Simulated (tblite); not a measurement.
# C$_{3}$H$_{13}$B$_{2}$NSi: geometry relaxation (part 1 of 3)

System: C$_{3}$H$_{13}$B$_{2}$NSi.
Method: GFN2-xTB geometry optimisation, gas phase (tblite 0.8.0).

It belongs to a series of runs on one base structure; here: H on B replaced by NH2.

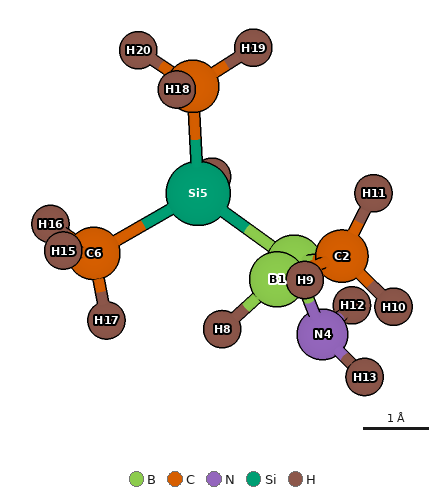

**Figure 1.** The structure as given in the input (ball-and-stick view, seen at a tilt; atoms are numbered from 1 in the order of the input).

**Input file**
```
{"job": {"kind": "relax", "xc": "GFN2-xTB", "basis": "xTB"}, "charge": 0, "multiplicity": 1}
B     -1.803100     1.608900    -0.230600
C     -1.758400     0.418200     0.810500
B     -0.758000    -0.692900     0.306100
N     -1.357500    -2.035300    -0.100900
Si     1.127600    -0.476000     0.045700
C      1.568900    -0.287200    -1.761400
C      1.887200     0.848100     1.097800
H     -1.614400     1.319000    -1.359000
H     -2.550600     2.506600    -0.007800
H     -2.786000    -0.030300     0.825200
H     -1.538100     0.769600     1.831900
H     -1.035600    -2.749600     0.594000
H     -2.392300    -2.001800    -0.132100
H      1.743400    -1.752400     0.475900
H      1.498400     0.750400    -2.131900
H      2.604200    -0.637600    -1.866800
H      0.897500    -0.925900    -2.335300
H      1.577200     1.864000     0.818200
H      1.689000     0.711000     2.191400
H      2.995600     0.803900     0.925800
```

The first line tells a small driver script what to run in tblite; the rest is the geometry in Å.

Hardware: 1 CPU thread, shared host.

Run as:
```bash
OMP_NUM_THREADS=1 python <driver script> task.json out
```

**Log**
```
step      E/eV     max force
  0    -547.12424    2.460
  1    -547.43014    1.477
  2    -547.60280    1.250
  3    -547.68135    1.070
  4    -547.85961    0.889
  5    -547.91377    0.810
  6    -548.01953    0.859
  7    -548.09151    0.794
  8    -548.14087    0.678
  9    -548.18158    0.568
 10    -548.20640    0.624
 11    -548.22975    0.449
 12    -548.24951    0.309
 13    -548.26697    0.366
 14    -548.28575    0.316
 15    -548.29911    0.342
 16    -548.31103    0.245
 17    -548.31916    0.199
 18    -548.32331    0.124
 19    -548.32527    0.113
 20    -548.32668    0.097
 21    -548.32797    0.084
 22    -548.32901    0.072
 23    -548.32974    0.069
 24    -548.33030    0.062
 25    -548.33080    0.058
 26    -548.33126    0.046
 27    -548.33174    0.059
 28    -548.33229    0.066
 29    -548.33290    0.084
 30    -548.33347    0.080
 31    -548.33393    0.046
 32    -548.33434    0.044
 33    -548.33477    0.054
 34    -548.33528    0.068
 35    -548.33592    0.081
 36    -548.33674    0.074
 37    -548.33769    0.075
 38    -548.33867    0.076
 39    -548.33961    0.076
 40    -548.34059    0.089
 41    -548.34190    0.096
 42    -548.34365    0.106
 43    -548.34541    0.124
 44    -548.34687    0.101
 45    -548.34835    0.099
 46    -548.34987    0.128
 47    -548.35113    0.148
 48    -548.35274    0.117
 49    -548.35446    0.088
 50    -548.35642    0.160
 51    -548.35970    0.210
 52    -548.36309    0.176
 53    -548.36719    0.181
 54    -548.36984    0.169
 55    -548.37041    0.368
 56    -548.37618    0.269
 57    -548.38064    0.153
 58    -548.38552    0.188
 59    -548.38890    0.173
 60    -548.39221    0.166
 61    -548.39377    0.217
 62    -548.39233    0.488
 63    -548.39934    0.152
 64    -548.40146    0.137
 65    -548.40618    0.150
 66    -548.40918    0.128
 67    -548.41423    0.150
 68    -548.41886    0.159
 69    -548.42175    0.243
 70    -548.42501    0.118
 71    -548.42700    0.110
 72    -548.42982    0.111
 73    -548.43185    0.134
 74    -548.43569    0.174
 75    -548.43983    0.218
 76    -548.44460    0.240
 77    -548.44557    0.491
 78    -548.45187    0.206
 79    -548.45585    0.139
 80    -548.46110    0.112
 81    -548.46304    0.116
 82    -548.46403    0.091
 83    -548.46521    0.067
 84    -548.46656    0.047
 85    -548.46754    0.056
 86    -548.46781    0.060
 87    -548.46808    0.048
 88    -548.46825    0.038
 89    -548.46849    0.027
 90    -548.46864    0.022
 91    -548.46875    0.025
 92    -548.46884    0.025
 93    -548.46900    0.033
 94    -548.46928    0.044
 95    -548.46970    0.045
 96    -548.47006    0.040
 97    -548.47031    0.041
 98    -548.47050    0.037
 99    -548.47070    0.032
100    -548.47100    0.033
101    -548.47135    0.034
102    -548.47165    0.035
103    -548.47190    0.036
104    -548.47210    0.027
105    -548.47222    0.023
106    -548.47229    0.024
107    -548.47234    0.019
108    -548.47239    0.014
109    -548.47246    0.016
110    -548.47255    0.017
111    -548.47265    0.021
112    -548.47273    0.018
113    -548.47281    0.017
114    -548.47290    0.018
115    -548.47300    0.024
116    -548.47311    0.023
117    -548.47321    0.022
118    -548.47330    0.023
119    -548.47339    0.026
120    -548.47350    0.029
121    -548.47361    0.023
122    -548.47371    0.017
123    -548.47378    0.023
124    -548.47384    0.022
125    -548.47392    0.016
126    -548.47398    0.015
127    -548.47402    0.015
128    -548.47406    0.018
129    -548.47409    0.014
130    -548.47412    0.012
131    -548.47413    0.009
```

**Trajectory as extended XYZ (Å, eV, eV/Å), 24 of the 132 frames kept, from step=0 to step=131**
```
20
Properties=species:S:1:pos:R:3:forces:R:3 step=0 energy=-547.12424
B    -1.8031    1.6089   -0.2306   -1.5850  -0.4450  -0.2220
C    -1.7584    0.4182    0.8105   -0.0010  -0.1410  -0.1760
B    -0.7580   -0.6929    0.3061   -1.6160  -1.8370  -0.2550
N    -1.3575   -2.0353   -0.1009    0.3540   1.2820   1.8490
Si    1.1276   -0.4760    0.0457   -0.5570  -1.0100   0.4710
C     1.5689   -0.2872   -1.7614    0.4770   0.2990  -0.5830
C     1.8872    0.8481    1.0978    1.4530   0.9350   0.9440
H    -1.6144    1.3190   -1.3590    0.3360   0.3680   0.1720
H    -2.5506    2.5066   -0.0078    0.6510   0.0560   0.0120
H    -2.7860   -0.0303    0.8252    0.5100   0.6390   0.1450
H    -1.5381    0.7696    1.8319   -0.1640  -0.1420  -0.3490
H    -1.0356   -2.7496    0.5940   -0.4340   0.6490  -1.4100
H    -2.3923   -2.0018   -0.1321    0.8430  -0.3280   0.1620
H     1.7434   -1.7524    0.4759    0.3640  -0.1170   0.0340
H     1.4984    0.7504   -2.1319    0.0430  -0.6000   0.1190
H     2.6042   -0.6376   -1.8668   -0.3790   0.1960  -0.3950
H     0.8975   -0.9259   -2.3353    0.3000   0.1810  -0.1330
H     1.5772    1.8640    0.8182    0.0250  -0.3600   0.1670
H     1.6890    0.7110    2.1914    0.2660   0.1560  -1.0270
H     2.9956    0.8039    0.9258   -0.8870   0.2180   0.4740
20
Properties=species:S:1:pos:R:3:forces:R:3 step=6 energy=-548.01953
B    -2.0271    1.5545   -0.3051    0.7350   0.3980   0.1990
C    -1.7998    0.4400    0.7520   -0.1310  -0.1640  -0.0380
B    -0.8142   -0.7331    0.3809   -0.4280  -0.5990  -0.1490
N    -1.4295   -1.9707    0.1361    0.2170  -0.2170   0.2590
Si    1.1202   -0.5527    0.1195    0.0800  -0.0600  -0.1640
C     1.5778   -0.3079   -1.7351    0.1000   0.0160  -0.3220
C     1.9372    0.8600    1.0959    0.1950   0.2460   0.3350
H    -1.5691    1.4004   -1.3681   -0.2730   0.0560  -0.2320
H    -2.4753    2.5826    0.0122   -0.2410   0.1120  -0.0900
H    -2.8177    0.0526    0.8720   -0.1690  -0.1650   0.0440
H    -1.5388    0.7670    1.7587   -0.0270   0.4260  -0.0300
H    -0.9745   -2.8551    0.3354   -0.0680   0.2350  -0.6050
H    -2.4138   -2.0752   -0.0862    0.2060  -0.0120   0.3960
H     1.8505   -1.8007    0.4921    0.0780   0.0310   0.0230
H     1.4951    0.7127   -2.1064   -0.1040   0.0430   0.3040
H     2.5982   -0.6146   -1.9543    0.0460  -0.0250   0.1750
H     0.9481   -0.9048   -2.3891   -0.1270  -0.1080   0.1060
H     1.5717    1.8540    0.8285    0.0420  -0.2380  -0.1100
H     1.7342    0.7400    2.1580   -0.0330  -0.0180   0.0230
H     3.0218    0.8617    1.0001   -0.0970   0.0410  -0.1220
20
Properties=species:S:1:pos:R:3:forces:R:3 step=11 energy=-548.22975
B    -1.9675    1.6027   -0.2978   -0.0580   0.0570  -0.1310
C    -1.8319    0.4282    0.7374    0.0440   0.1160  -0.0250
B    -0.8430   -0.7723    0.3950    0.2050   0.0770  -0.0450
N    -1.4388   -2.0129    0.2219    0.1990  -0.3140  -0.2520
Si    1.1272   -0.5724    0.1236    0.0030  -0.0170   0.0180
C     1.5838   -0.3215   -1.7435   -0.0450  -0.0240   0.1560
C     1.9541    0.8574    1.1146   -0.0550  -0.1150  -0.0570
H    -1.6081    1.4451   -1.4095   -0.0780   0.1070   0.1290
H    -2.4894    2.6233    0.0006    0.1560  -0.2470  -0.0470
H    -2.8569    0.0548    0.8936    0.1230   0.0440  -0.0430
H    -1.5512    0.8383    1.7124   -0.0320   0.0670   0.0090
H    -0.9402   -2.8922    0.1409   -0.0820   0.2930  -0.1650
H    -2.4199   -2.1124    0.0149   -0.0900  -0.1070   0.3250
H     1.9002   -1.8060    0.5003   -0.0760   0.1320  -0.0150
H     1.4730    0.7179   -2.0471   -0.0290  -0.0640   0.0570
H     2.6127   -0.6125   -1.9547   -0.1160   0.0440   0.0810
H     0.9415   -0.9182   -2.3907    0.0480   0.0460   0.0940
H     1.5706    1.8275    0.8081   -0.0380  -0.0340  -0.0200
H     1.7428    0.7476    2.1759    0.0250   0.0130  -0.0290
H     3.0360    0.8884    1.0009   -0.1030  -0.0730  -0.0400
20
Properties=species:S:1:pos:R:3:forces:R:3 step=17 energy=-548.31916
B    -1.9618    1.5992   -0.3224    0.0260   0.0140   0.0040
C    -1.8074    0.4399    0.7269    0.0030  -0.0560   0.0060
B    -0.8368   -0.7831    0.3799    0.0410   0.1950  -0.0070
N    -1.4219   -2.0240    0.1771   -0.0180   0.0790   0.0050
Si    1.1213   -0.5863    0.1380   -0.1770  -0.0170   0.0650
C     1.5695   -0.3262   -1.7041    0.0050   0.0160  -0.0510
C     1.9400    0.8400    1.1121   -0.0280  -0.0180  -0.0250
H    -1.6339    1.4966   -1.4398    0.0290  -0.1040  -0.0510
H    -2.4614    2.6085    0.0024   -0.0160   0.0250   0.0450
H    -2.8323    0.0726    0.8792    0.0060  -0.0010  -0.0190
H    -1.5571    0.8967    1.6912    0.0920  -0.0950  -0.0380
H    -0.9131   -2.8654   -0.0384    0.0180   0.0200  -0.0300
H    -2.4185   -2.1779    0.2095    0.0000  -0.0370   0.0320
H     1.9105   -1.7860    0.5107    0.0400  -0.1450   0.0760
H     1.4444    0.7102   -1.9920   -0.0410   0.1190  -0.0320
H     2.5960   -0.5986   -1.9174    0.1090  -0.0020   0.0230
H     0.9412   -0.9200   -2.3583   -0.0720  -0.0550  -0.0160
H     1.5488    1.7980    0.7881   -0.0400   0.0820   0.0000
H     1.7521    0.7516    2.1762   -0.0360  -0.0040   0.0620
H     3.0152    0.8647    0.9782    0.0570  -0.0160  -0.0470
20
Properties=species:S:1:pos:R:3:forces:R:3 step=23 energy=-548.32974
B    -1.9536    1.6025   -0.3252   -0.0260  -0.0290   0.0140
C    -1.8047    0.4436    0.7224    0.0340  -0.0500   0.0340
B    -0.8378   -0.7681    0.3688    0.0170  -0.0180  -0.0210
N    -1.4215   -2.0096    0.1686   -0.0030  -0.0460   0.0150
Si    1.1150   -0.5928    0.1411   -0.0080   0.0230  -0.0040
C     1.5671   -0.3210   -1.7039    0.0000  -0.0060   0.0160
C     1.9321    0.8394    1.1106   -0.0060   0.0000  -0.0020
H    -1.6333    1.4741   -1.4430    0.0070  -0.0200  -0.0270
H    -2.4577    2.6059    0.0077    0.0100   0.0650  -0.0180
H    -2.8283    0.0736    0.8737    0.0020   0.0350   0.0060
H    -1.5343    0.8803    1.6880    0.0120   0.0040   0.0170
H    -0.9059   -2.8448   -0.0569    0.0080   0.0160  -0.0150
H    -2.4129   -2.1853    0.2360   -0.0020   0.0140  -0.0100
H     1.9018   -1.8036    0.5271   -0.0460   0.0020   0.0140
H     1.4342    0.7177   -1.9933   -0.0140  -0.0160   0.0080
H     2.5997   -0.5899   -1.9057   -0.0050   0.0280  -0.0190
H     0.9367   -0.9233   -2.3526    0.0290   0.0020  -0.0060
H     1.5424    1.8022    0.7911   -0.0160  -0.0070  -0.0060
H     1.7481    0.7530    2.1775    0.0060  -0.0080   0.0020
H     3.0077    0.8568    0.9649    0.0020   0.0110   0.0020
20
Properties=species:S:1:pos:R:3:forces:R:3 step=28 energy=-548.33229
B    -1.9549    1.6002   -0.3239    0.0280   0.0040  -0.0110
C    -1.7992    0.4412    0.7258   -0.0200   0.0590  -0.0050
B    -0.8376   -0.7703    0.3623   -0.0430  -0.0080   0.0380
N    -1.4200   -2.0142    0.1740   -0.0250   0.0550  -0.0260
Si    1.1115   -0.5923    0.1416    0.0360  -0.0040  -0.0220
C     1.5678   -0.3207   -1.7019    0.0070   0.0080  -0.0200
C     1.9292    0.8394    1.1103    0.0060   0.0120   0.0080
H    -1.6365    1.4591   -1.4432   -0.0260  -0.0030   0.0100
H    -2.4468    2.6172   -0.0010    0.0390  -0.0400  -0.0140
H    -2.8274    0.0844    0.8782    0.0100  -0.0110   0.0230
H    -1.5204    0.8740    1.6905    0.0050   0.0120   0.0180
H    -0.9009   -2.8395   -0.0727   -0.0040  -0.0600  -0.0030
H    -2.4124   -2.1861    0.2407    0.0280  -0.0220  -0.0110
H     1.8823   -1.8096    0.5387   -0.0200   0.0090   0.0000
H     1.4239    0.7169   -1.9902   -0.0150  -0.0020   0.0100
H     2.6026   -0.5763   -1.9090    0.0040   0.0160   0.0120
H     0.9448   -0.9260   -2.3545    0.0140  -0.0130   0.0020
H     1.5348    1.8009    0.7911   -0.0080  -0.0160   0.0070
H     1.7491    0.7517    2.1782    0.0040  -0.0030  -0.0150
H     3.0049    0.8608    0.9617   -0.0180   0.0070   0.0010
20
Properties=species:S:1:pos:R:3:forces:R:3 step=34 energy=-548.33528
B    -1.9421    1.5949   -0.3245   -0.0150   0.0020  -0.0120
C    -1.7926    0.4472    0.7378   -0.0020  -0.0090   0.0010
B    -0.8409   -0.7697    0.3650    0.0120   0.0030  -0.0100
N    -1.4207   -2.0117    0.1600    0.0120  -0.0670  -0.0010
Si    1.1083   -0.5905    0.1366   -0.0400  -0.0230   0.0400
C     1.5701   -0.3174   -1.7025    0.0010   0.0020  -0.0050
C     1.9234    0.8390    1.1081    0.0020   0.0040   0.0010
H    -1.6511    1.4334   -1.4483   -0.0080  -0.0210   0.0100
H    -2.4162    2.6224   -0.0143    0.0360  -0.0020   0.0160
H    -2.8212    0.0951    0.8954   -0.0040   0.0000   0.0170
H    -1.5041    0.8766    1.7017   -0.0070   0.0260  -0.0180
H    -0.9032   -2.8414   -0.0858   -0.0060   0.0570   0.0070
H    -2.4087   -2.1963    0.2399   -0.0430   0.0180  -0.0120
H     1.8508   -1.8154    0.5519    0.0480  -0.0190  -0.0140
H     1.4031    0.7168   -1.9872   -0.0130   0.0210  -0.0210
H     2.6102   -0.5496   -1.9062    0.0300   0.0110   0.0140
H     0.9630   -0.9361   -2.3563   -0.0010  -0.0210  -0.0150
H     1.5196    1.7971    0.7945   -0.0130   0.0250  -0.0040
H     1.7499    0.7471    2.1756   -0.0110  -0.0140   0.0200
H     2.9972    0.8694    0.9555    0.0200   0.0070  -0.0130
20
Properties=species:S:1:pos:R:3:forces:R:3 step=40 energy=-548.34059
B    -1.9306    1.5776   -0.3308    0.0020  -0.0120   0.0160
C    -1.7900    0.4520    0.7552    0.0140  -0.0440   0.0170
B    -0.8539   -0.7770    0.3734    0.0520   0.0200  -0.0060
N    -1.4363   -2.0157    0.1485   -0.0140   0.0800   0.0360
Si    1.1010   -0.6019    0.1403   -0.0030   0.0370  -0.0340
C     1.5734   -0.3117   -1.7006   -0.0070  -0.0060   0.0230
C     1.9129    0.8403    1.1050   -0.0260  -0.0300  -0.0020
H    -1.6865    1.3738   -1.4573   -0.0230  -0.0170  -0.0260
H    -2.3276    2.6357   -0.0228    0.0030   0.0390  -0.0030
H    -2.8167    0.1139    0.9457   -0.0140  -0.0170  -0.0280
H    -1.4820    0.9075    1.7008    0.0370  -0.0170  -0.0070
H    -0.9073   -2.8310   -0.1122   -0.0200  -0.0400  -0.0110
H    -2.4247   -2.2065    0.2219    0.0190   0.0210  -0.0160
H     1.8410   -1.8340    0.5576    0.0210   0.0620  -0.0430
H     1.3570    0.7126   -1.9946   -0.0130  -0.0260   0.0200
H     2.6295   -0.4865   -1.8874   -0.0240   0.0040   0.0310
H     1.0114   -0.9627   -2.3656    0.0200  -0.0070   0.0320
H     1.4885    1.7958    0.8055   -0.0100  -0.0290  -0.0020
H     1.7504    0.7341    2.1737    0.0160   0.0080   0.0070
H     2.9854    0.8945    0.9406   -0.0310  -0.0250  -0.0050
20
Properties=species:S:1:pos:R:3:forces:R:3 step=46 energy=-548.34987
B    -1.9111    1.5496   -0.3361    0.0050  -0.0460   0.0210
C    -1.7765    0.4553    0.7845    0.0150   0.0610  -0.0520
B    -0.8564   -0.7764    0.3822   -0.1180  -0.0440   0.0230
N    -1.4538   -2.0022    0.1361   -0.0430  -0.0600  -0.0390
Si    1.0830   -0.6046    0.1382    0.0890  -0.0050   0.0060
C     1.5748   -0.3032   -1.6884   -0.0250   0.0110   0.0290
C     1.8825    0.8327    1.1053    0.0190   0.0540   0.0310
H    -1.7748    1.2661   -1.4640   -0.0620   0.0240  -0.0340
H    -2.1678    2.6553   -0.0483   -0.0010   0.0370  -0.0300
H    -2.8012    0.1262    1.0042    0.0660   0.0090  -0.0180
H    -1.4246    0.9365    1.6997   -0.0250  -0.0560   0.0610
H    -0.9363   -2.8194   -0.1439   -0.0040  -0.0070  -0.0070
H    -2.4457   -2.1849    0.1804    0.0230   0.0620   0.0360
H     1.8493   -1.8191    0.5285    0.0470  -0.0620   0.0220
H     1.2730    0.6907   -2.0028   -0.0170   0.0340  -0.0350
H     2.6469   -0.3819   -1.8297    0.0470   0.0100  -0.0160
H     1.1021   -1.0147   -2.3567   -0.0220  -0.0410  -0.0260
H     1.4274    1.7785    0.8234   -0.0050   0.0160   0.0210
H     1.7578    0.7150    2.1773   -0.0070   0.0030   0.0080
H     2.9464    0.9111    0.9072    0.0190  -0.0010   0.0010
20
Properties=species:S:1:pos:R:3:forces:R:3 step=51 energy=-548.35970
B    -1.8972    1.5331   -0.3439    0.0050   0.0730  -0.0690
C    -1.7530    0.4669    0.7968    0.0200  -0.0980   0.0420
B    -0.8628   -0.7888    0.3918    0.1970   0.0090  -0.0710
N    -1.4746   -2.0010    0.1185    0.0230   0.1170   0.0270
Si    1.0866   -0.6145    0.1475   -0.0550  -0.0630   0.0070
C     1.5728   -0.2957   -1.6769    0.0280  -0.0070  -0.0740
C     1.8637    0.8353    1.1134    0.0160  -0.0290   0.0020
H    -1.8854    1.2019   -1.4728   -0.0710   0.0300   0.0970
H    -2.0377    2.6726   -0.0913    0.0280  -0.0740  -0.0230
H    -2.7692    0.1390    1.0343   -0.1120  -0.0220  -0.0650
H    -1.3910    0.9300    1.7164    0.0420   0.0480   0.0040
H    -0.9712   -2.8194   -0.1813   -0.0530  -0.0210   0.0110
H    -2.4692   -2.1474    0.1691   -0.0830  -0.0710  -0.0090
H     1.8862   -1.8211    0.5077   -0.0100  -0.0100   0.0430
H     1.2025    0.6682   -2.0195    0.0030  -0.0580   0.0090
H     2.6543   -0.2939   -1.7906   -0.0490   0.0220  -0.0420
H     1.1749   -1.0581   -2.3436    0.0130   0.0530   0.0440
H     1.3791    1.7706    0.8489    0.0270   0.0280   0.0020
H     1.7653    0.7071    2.1862    0.0060  -0.0030   0.0290
H     2.9207    0.9258    0.8862    0.0230   0.0740   0.0350
20
Properties=species:S:1:pos:R:3:forces:R:3 step=57 energy=-548.38064
B    -1.8685    1.5050   -0.3504   -0.0350   0.0390  -0.0290
C    -1.7113    0.4695    0.8193   -0.0560   0.0410  -0.0320
B    -0.8446   -0.8015    0.3860   -0.1060   0.0120   0.0320
N    -1.5108   -1.9812    0.0942   -0.0110  -0.0300  -0.0250
Si    1.1019   -0.6365    0.1539    0.0210   0.0530   0.0170
C     1.5786   -0.2860   -1.6690    0.0160  -0.0140  -0.0290
C     1.8410    0.8341    1.1288    0.0350   0.0260   0.0000
H    -2.1024    1.1098   -1.4337   -0.0280   0.0490   0.0770
H    -1.8087    2.6684   -0.1809    0.0580  -0.1410   0.0170
H    -2.7361    0.1564    1.0533    0.0240  -0.0730  -0.0400
H    -1.3270    0.9302    1.7318    0.0340   0.0150  -0.0670
H    -1.0525   -2.8209   -0.2222    0.0150   0.0260   0.0130
H    -2.5136   -2.0975    0.1363    0.0620   0.0580   0.0220
H     1.9269   -1.8299    0.4990   -0.0230   0.0120   0.0510
H     1.0877    0.6104   -2.0449    0.0310  -0.0770   0.0360
H     2.6535   -0.1397   -1.7571   -0.0930  -0.0110  -0.0770
H     1.2977   -1.1138   -2.3177    0.0410   0.0850   0.0210
H     1.3168    1.7580    0.8932   -0.0180  -0.0540   0.0050
H     1.7812    0.6907    2.2046    0.0020  -0.0190  -0.0430
H     2.8851    0.9851    0.8725    0.0310   0.0030   0.0510
```

Time and hardware: the GFN2-xTB geometry optimisation behind this (20 atoms in its input) took 1.7 s (wall time) on one thread of Arm Neoverse N1, with a peak memory of 0.18 GiB. The machine was shared, so the time is rough.
